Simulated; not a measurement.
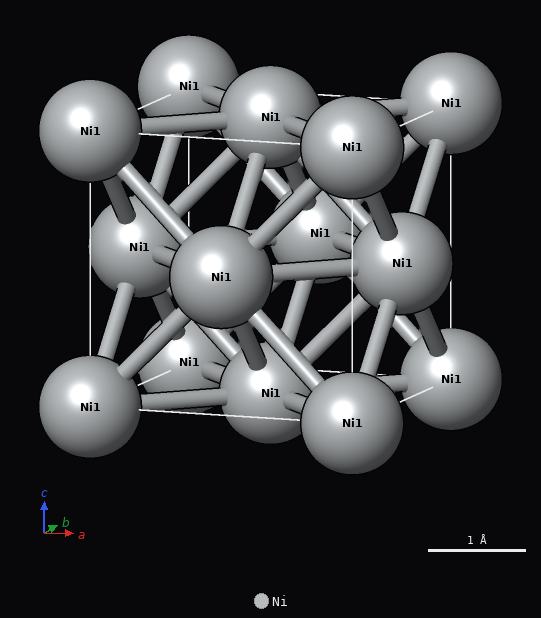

Fig. 1: The structure as given in the input (ball-and-stick view of the cell 4 times as large as that of the calculation, set on its symmetry axes, seen slightly off an axis; atoms are numbered from 1 in the order of the input). An atom can appear more than once, as a periodic image.

# Ni: single-point calculation

Ni (Fm-3m, 1 atom in the cell), computed with DFT, LDA, PAW with the program's default frozen-core files, scalar-relativistic, spin-polarised.

Its volume is 0.61 times that of the source entry. It belongs to a series of runs on one base structure; here: volume scaled by 0.614, to set the pressure. Figures and captions count atoms from 1; the log counts them from 0 in places.

### Output
```
Engine: dft, aarch64-unknown-linux-gnu
Pseudopotentials: kind: paw
Pseudopotential: Ni, paw, valence charge 18, recommended cutoff 420 eV (normal), Ni.paw
Functional definition: SPW92
  exchange = slater_x
  correlation = pw_c
Crystal: 1 atoms, lattice volume = 6.163 Å³
Basis set: ecut = 420 eV, 113 PW (Γ)
Bands: 14, of which v1, the nominal top of the filled ones, is band 9 counted from 1 (8 counted from 0)
Symmetry: 48 space group operations
Space group: Fm-3m (ITA 225), of the structure as read, at distance tolerance 1.8e-5 Å
Magnetic group: BNS 225.116 (UNI 1618), of the structure as read, at distance tolerance 1.8e-5 Å
k-points: 328 of 10648
Non-local potential: Ni, projectors of the file, l = 0: 3, l = 1: 2, l = 2: 3, l = 3: 1
PAW form: soft (Blöchl's): semilocal exchange-correlation on the pseudo side does not see the compensation charge
PAW frozen core: Ni, regenerated for the run's functional, and the local potential with it (the file was generated under x = pbe(κ = 0.804, μ = 0.2195149727645171), c = pbe(β = 0.06672455060314922))
PAW one-centre angular grid: Ni, 590 points (default); XC on 64 Gauss nodes
Initial density: superposition of atomic densities (chi_scale 0.1, normalization cell)
Starting moments: Σ|m| = 1 μB on 1 of 1 site
Initial wavefunctions: pseudopotential atomic-orbital guess
Functional: x = slater, c = lda
SCF iter   1: F=—  HF=-5764.797292 eV  |F-HF|=—  |Δ(HF+E_count)|=         —  Δρ=1.89e-1 (↑1.89e-1 ↓6.26e-2)  dr2=1.47e0  dr2_m=4.53e-1  M=0.442 μB ∫|m|=0.453 μB  β_m=0.30  ethr=3.10e-3  ⟨swp⟩=5.5  Hψ=44725  notcnv=0
Mixer restart at iter 1: flushing history
preconditioner: auto → none  [metal: Δε(μ)=0.002 eV  Ē_g=24.277 eV  σ=0.050 eV  W_gap=0.01  n_scr=0 (ndim 8)  ℏωp=47.3 eV  f_vac=0.000  D(μ)=1.39/eV (n_scr^D=26)]
SCF iter   2: F=—  HF=-5766.550011 eV  |F-HF|=—  |Δ(HF+E_count)|=    1.75e0  Δρ=9.76e-2 (↑3.40e-2 ↓9.76e-2)  dr2=1.59e-1  dr2_m=1.95e-1  M=0.457 μB ∫|m|=0.468 μB  β_m=0.30  ethr=3.10e-3  ⟨swp⟩=2.9  Hψ=18956  notcnv=0  defer=294
SCF iter   3: F=—  HF=-5767.816849 eV  |F-HF|=—  |Δ(HF+E_count)|=    1.27e0  Δρ=6.33e-2 (↑4.40e-2 ↓6.33e-2)  dr2=1.13e-2  dr2_m=1.56e-1  M=0.418 μB ∫|m|=0.429 μB  β_m=0.26  ethr=8.83e-4  ⟨swp⟩=3.3  Hψ=17935  notcnv=0  defer=299
SCF iter   4: F=—  HF=-5769.318779 eV  |F-HF|=—  |Δ(HF+E_count)|=    1.50e0  Δρ=4.12e-2 (↑2.80e-2 ↓4.12e-2)  dr2=5.13e-3  dr2_m=6.59e-2  M=0.380 μB ∫|m|=0.394 μB  β_m=0.62  ethr=6.29e-5  ⟨swp⟩=3.4  Hψ=22290  notcnv=0  defer=324
SCF iter   5: F=—  HF=-5770.388305 eV  |F-HF|=—  |Δ(HF+E_count)|=    1.07e0  Δρ=9.35e-3 (↑9.35e-3 ↓3.73e-3)  dr2=1.10e-3  dr2_m=2.31e-3  M=0.352 μB ∫|m|=0.369 μB  β_m=0.47  ethr=2.85e-5  ⟨swp⟩=3.0  Hψ=21720  notcnv=0  defer=327
SCF iter   6: F=—  HF=-5770.378536 eV  |F-HF|=—  |Δ(HF+E_count)|=   9.77e-3  Δρ=3.16e-3 (↑3.16e-3 ↓1.35e-3)  dr2=5.80e-4  dr2_m=4.78e-5  M=0.355 μB ∫|m|=0.372 μB  β_m=0.74  ethr=6.10e-6  ⟨swp⟩=1.0  Hψ=9637  notcnv=0  defer=327
SCF iter   7: F=—  HF=-5770.390647 eV  |F-HF|=—  |Δ(HF+E_count)|=   1.21e-2  Δρ=1.73e-3 (↑1.73e-3 ↓9.65e-4)  dr2=2.05e-4  dr2_m=9.96e-6  M=0.360 μB ∫|m|=0.377 μB  β_m=0.85  ethr=3.22e-6  ⟨swp⟩=2.3  Hψ=12039  notcnv=0  defer=329
SCF iter   8: F=—  HF=-5770.390531 eV  |F-HF|=—  |Δ(HF+E_count)|=   1.16e-4  Δρ=3.31e-4 (↑1.84e-4 ↓3.31e-4)  dr2=8.00e-6  dr2_m=3.69e-7  M=0.361 μB ∫|m|=0.378 μB  β_m=0.93  ethr=1.14e-6  ⟨swp⟩=2.4  Hψ=12383  notcnv=0  defer=329
SCF iter   9: F=—  HF=-5770.390569 eV  |F-HF|=—  |Δ(HF+E_count)|=   3.73e-5  Δρ=1.53e-4 (↑7.54e-5 ↓1.53e-4)  dr2=1.53e-6  dr2_m=9.57e-8  M=0.361 μB ∫|m|=0.378 μB  β_m=0.96  ethr=4.45e-8  ⟨swp⟩=2.1  Hψ=12758  notcnv=0  defer=329
SCF iter  10: F=—  HF=-5770.390569 eV  |F-HF|=—  |Δ(HF+E_count)|=   3.44e-7  Δρ=3.90e-5 (↑2.36e-5 ↓3.90e-5)  dr2=1.18e-7  dr2_m=3.65e-9  M=0.361 μB ∫|m|=0.378 μB  β_m=0.98  ethr=8.49e-9  ⟨swp⟩=1.4  Hψ=10527  notcnv=0  defer=329
SCF iter  11: F=—  HF=-5770.390569 eV  |F-HF|=—  |Δ(HF+E_count)|=   9.69e-8  Δρ=2.37e-6 (↑2.37e-6 ↓2.25e-6)  dr2=1.33e-12  dr2_m=3.00e-10  M=0.361 μB ∫|m|=0.378 μB  β_m=0.99  ethr=6.57e-10  ⟨swp⟩=2.2  Hψ=13024  notcnv=0  defer=329
SCF iter  12: F=-5770.390569 eV  HF=-5770.390569 eV  |F-HF|=2.27e-11  |Δ(HF+E_count)|=  8.55e-10  Δρ=4.81e-7 (↑4.81e-7 ↓3.95e-7)  dr2=2.34e-11  dr2_m=1.26e-13  M=0.361 μB ∫|m|=0.378 μB  ethr=1.00e-12  ⟨swp⟩=7.7  Hψ=59813  notcnv=0
SCF 1 converged in 12 iterations: F = -5770.390569 eV  dr2 = 2.34e-11
  greatest PAW one-centre occupation: 1.004 electrons in one spin orbital (limit 2), on the Ni atom at site 0 (counted from 0), in its partial waves of l = 1
```

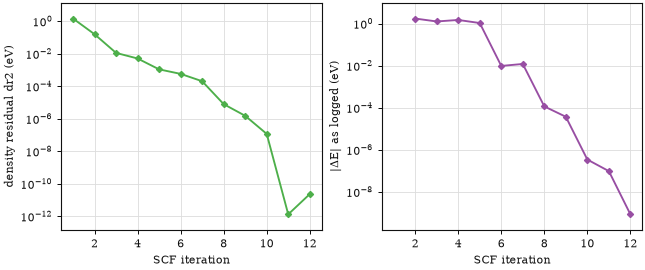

Fig. 2: Convergence of the self-consistent field: density residual dr2 and size of the energy change against the SCF iteration. The residual comes down, with one marked jump up, by a factor of about 20, at step 12.

```
SCF converged after 12 iterations
Magnetization: 0.3609 μB (9.1805 up, 8.8195 down)
Absolute magnetization: 0.3782 μB (∫|ρ↑−ρ↓|, with the PAW one-centre terms)
Spin contamination: 0.0006 ħ² per cell (⟨S²⟩ above its minimum at these occupations)
Per-site moments (μB) at R_I (Å): [(0.3685633799628813, 0.8489130942698275)]
Free energy (F): -5770.390569 eV
Harris-Foulkes:  -5770.390569 eV  (|F-HF|=2.27e-11)
Internal energy: -5770.379141 eV  (E = F + TS)
E sigma→0 (E₀):  -5770.384855 eV
Entropy (-TS):   -0.011428 eV (-11.428 meV/atom)
Fermi energy:    35.148795 eV
--- Per-component energies (eV) ---
  E_band       = -8.338394
  E_kinetic    = 301.401785
  E_local      = -2463.416202  (includes V_loc(G=0)·N_el)
  E_nonlocal   = 645.475361
  E_hartree    = 1076.490386
  E_xc         = -91.471460
  E_vxc        = -118.566255  (∫ρ·V_xc dr)
  E_paw        = -1564.450343  (= ΣΔE_a)
  E_vpaw       = -526.213937  (= ΣTr[D̂ρ^β])
  E_aug_tail   = 0.000405  (compensation charges beyond the density's cutoff)
  E_ewald      = -3674.843193
  E_core_change = 0.434120  (= ΣΔE_core)
  E_smearing   = -0.011428  (= −TS)
  E_closure    = -0.000000  (closes the sum)
  Σ components = -5770.390569   (vs F -5770.390569, Δ=0.00e0)
--- Forces (eV/Å), atoms counted from 1 ---
  atom   1  Ni    -0.00000000     0.00000000     0.00000000
  max |Σ_I F_I| component: 2.05e-31 eV/Å
--- Stress (GPa, compression-positive) ---
      391.768663      -0.000000      -0.000000
        0.000000     391.768663      -0.000000
        0.000000      -0.000000     391.768663
  P = ⅓ Tr σ = 391.7687 GPa (3917.687 kbar)
--- Band table (eV; the first three rows and the last of 656) ---
  k-point 0 ↑: bands = ["-69.1875", "-29.1244", "-29.1244", "-29.1244", "21.6191", "30.5404", "30.5404", "30.5404", "33.1759", "33.1759", "62.7706", "71.4950", "71.4950", "71.4950"]
  k-point 1 ↑: bands = ["-69.1804", "-29.1575", "-29.1286", "-29.1286", "21.7473", "30.4857", "30.5831", "30.5831", "33.1532", "33.1532", "62.7722", "70.1469", "71.4752", "71.4752"]
  k-point 2 ↑: bands = ["-69.1598", "-29.2532", "-29.1404", "-29.1404", "22.1240", "30.3349", "30.7006", "30.7006", "33.0970", "33.0970", "62.6712", "67.7545", "71.4362", "71.4362"]
  k-point 327 ↓: bands = ["-68.2607", "-29.7588", "-29.6277", "-29.2522", "27.3394", "29.0185", "29.9998", "33.3226", "35.7968", "46.7358", "48.6866", "50.3970", "54.1408", "73.8545"]
```

### File rho_z.tsv
```
# z_ang	rho[e/angstrom^3]	rho_spin[e/angstrom^3]
# format = dft-planar-average/11
# lattice	0.000000000	1.455205347	1.455205347
# lattice	1.455205347	0.000000000	1.455205347
# lattice	1.455205347	1.455205347	0.000000000
# sites	1
# site	28	0.000000000	0.000000000	0.000000000
0.000000	6.705045e0	1.637601e-1
0.137198	6.098527e0	1.447182e-1
0.274396	4.648207e0	1.019543e-1
0.411594	3.090252e0	6.038848e-2
0.548792	1.919260e0	3.151253e-2
0.685990	1.218064e0	1.418371e-2
0.823188	8.612119e-1	4.527214e-3
0.960387	7.163342e-1	1.887876e-5
1.097585	7.163342e-1	1.887876e-5
1.234783	8.612119e-1	4.527214e-3
1.371981	1.218064e0	1.418371e-2
1.509179	1.919260e0	3.151253e-2
1.646377	3.090252e0	6.038848e-2
1.783575	4.648207e0	1.019543e-1
1.920773	6.098527e0	1.447182e-1
```

### File v_z.tsv
```
# z_ang	v_es[eV]	v_tot_up[eV]	v_tot_dn[eV]
# format = dft-planar-average/11
# xc	lda
# density_cutoff_ev	1680
# datasets	Ni=:simpson_from_first_knot:soft:shift=-2658411
# lattice	0.000000000	1.455205347	1.455205347
# lattice	1.455205347	0.000000000	1.455205347
# lattice	1.455205347	1.455205347	0.000000000
# sites	1
# site	28	0.000000000	0.000000000	0.000000000
0.000000	2.174245e0	-1.543701e1	-1.538687e1
0.137198	3.010384e0	-1.445386e1	-1.440515e1
0.274396	5.428972e0	-1.162457e1	-1.157960e1
0.411594	9.159378e0	-7.294640e0	-7.255286e0
0.548792	1.377130e1	-1.985173e0	-1.954464e0
0.685990	1.864276e1	3.581683e0	3.599148e0
0.823188	2.295090e1	8.463184e0	8.464708e0
0.960387	2.563315e1	1.147265e1	1.146261e1
1.097585	2.563315e1	1.147265e1	1.146261e1
1.234783	2.295090e1	8.463184e0	8.464708e0
1.371981	1.864276e1	3.581683e0	3.599148e0
1.509179	1.377130e1	-1.985173e0	-1.954464e0
1.646377	9.159378e0	-7.294640e0	-7.255286e0
1.783575	5.428972e0	-1.162457e1	-1.157960e1
1.920773	3.010384e0	-1.445386e1	-1.440515e1
```

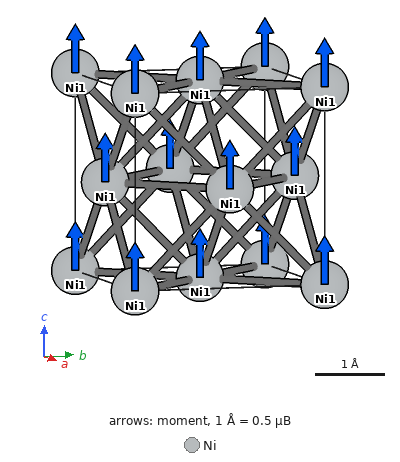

Fig. 3: Magnetic moments of the sites as blue arrows (ball-and-stick view of the cell 4 times as large as that of the calculation, set on its symmetry axes, seen slightly off an axis; atoms are numbered from 1 in the order of the input); small moments hardly show. The run is collinear, so the axis drawn is arbitrary. Site moments: Ni1 (0.37 μB). They are counted near the atoms and needn't add up to the moment of the cell.

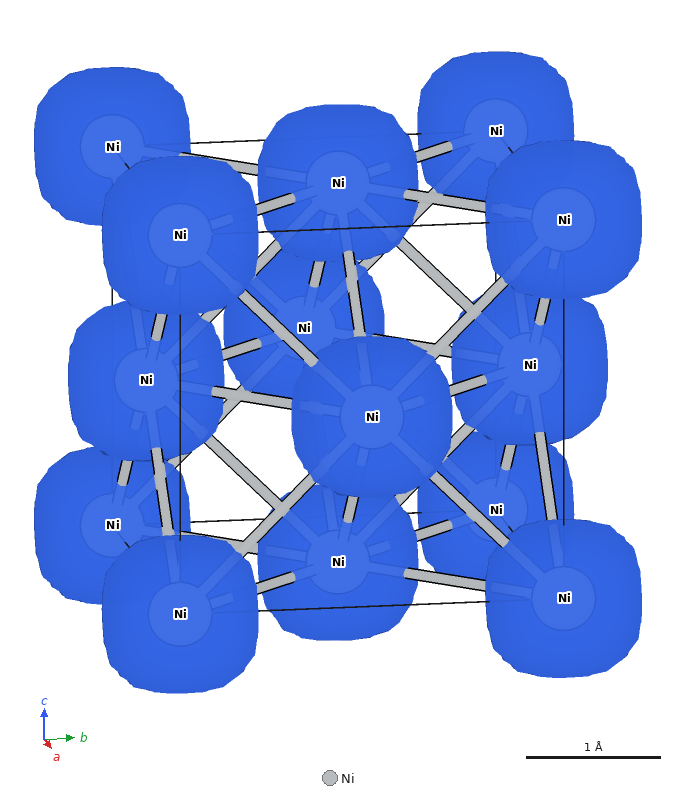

Fig. 4: Isosurface of the magnetisation density (up minus down) at +0.08 e/Å³ (blue), seen slightly off an axis. Sticks mark near contacts. The outline is the cell set on symmetry axes. The cell of the calculation (1 atoms) carries 0.4 μB net. In a PAW calculation such maps are meaningful between the atoms, not at the nuclei.

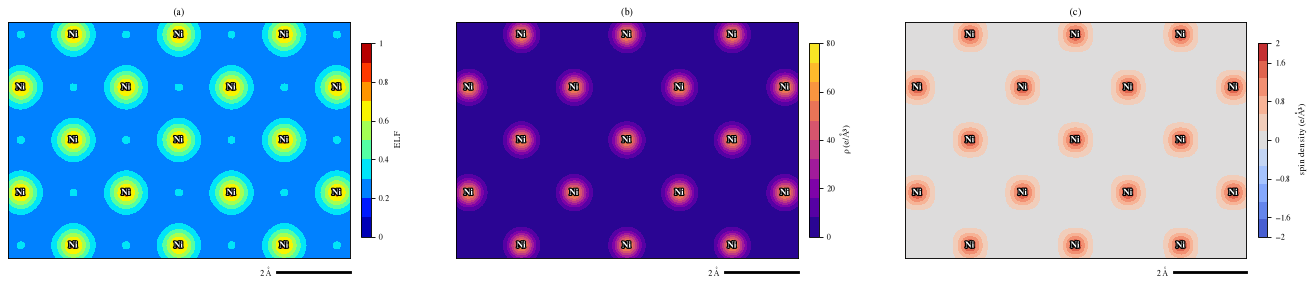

Fig. 5: (a) ELF; (b) valence electron density; (c) spin density (up minus down) on the (010) plane of the conventional cell. Atoms in the plane: Ni. Ni–Ni (2.06 Å): the density is about 0.76 e/Å³ at the midpoint; the ELF is about 0.25 at the midpoint; no shared electron pair. Away from the nuclei the density in this plane falls to 0.43 e/Å³ at its lowest. The strong features right at Ni lie inside the PAW spheres (semicore, d or f shells) and say nothing about bonding. The cell of the calculation (1 atoms) carries 0.4 μB net.

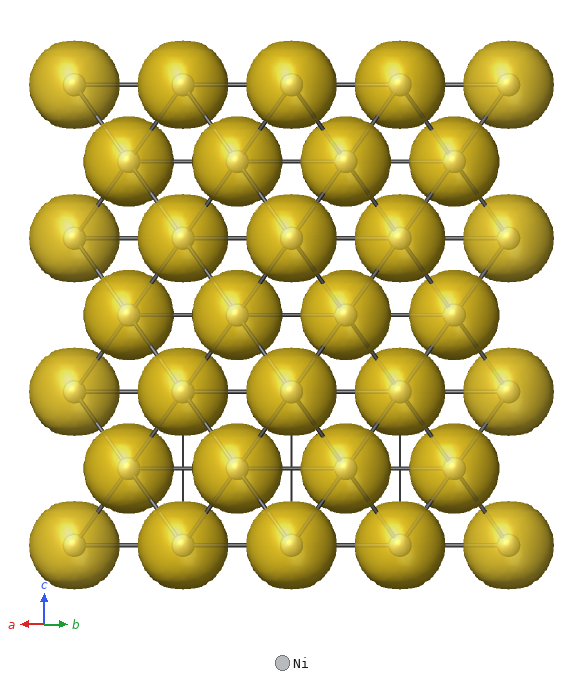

Fig. 6: Isosurface of the valence charge density (pseudo) at 1 e/Å³ (yellow), seen along [110]. Sticks mark near contacts. The outline is the cell set on symmetry axes. At this value the density breaks into separate islands; it holds about 85 % of the electrons treated as valence (semicore included). It is pinched off along the Ni–Ni (2.06 Å) contacts. On the grid the lowest density along these lines, outside the cores, is 0.76 e/Å³ (Ni–Ni, 2.06 Å).

This output came from the following input.

### Input file
```yaml
crystal:
  lattice:
    - [0.0, 1.4552053469, 1.4552053469]
    - [1.4552053469, 0.0, 1.4552053469]
    - [1.4552053469, 1.4552053469, 0.0]
  atoms:
    - { symbol: Ni, position: [0.0, 0.0, 0.0], spin: 1.0 }
magnetization:
  spin_polarized: true
kpoints:
  mp_grid: { grid: [22, 22, 22] }
scf:
  occupations: { method: fermi_dirac, width: 0.05 }
hamiltonian:
  xc: lda
  pseudopotentials: { kind: paw }
output:
  forces: true
  stress: true
  eigenvalues: true
  write_density: true
  write_potential: true
  elf: true
  volumetric_format: npy
```

Launched with:
```bash
dft run input.yaml --threads 2 --pin off --max-ram 7168MiB --backend cpu --events-out ev --progress --plain --runs-dir out
```

### Results in brief

| quantity | value |
| --- | --- |
| outcome | converged |
| space group (tolerance 0.01 Å) | Fm-3m (225) |
| electrons treated | 18 |
| free energy | −5770.3906 eV |
| Fermi energy | 35.149 eV |
| net moment of the cell | 0.36 μB |
| integrated absolute moment | 0.38 μB |
| pressure | 391.77 GPa |
| largest force (length of the vector) | under 0.001 eV/Å |
| hardware | 2 threads of Arm Neoverse V1, 24 GiB of memory available, shared host |
| wall time | 6.6 s (CPU time 11 s) |
| peak memory | 0.32 GiB |

### Notes

The cell is under a pressure of 392 GPa at this level, so it is not at its equilibrium volume.
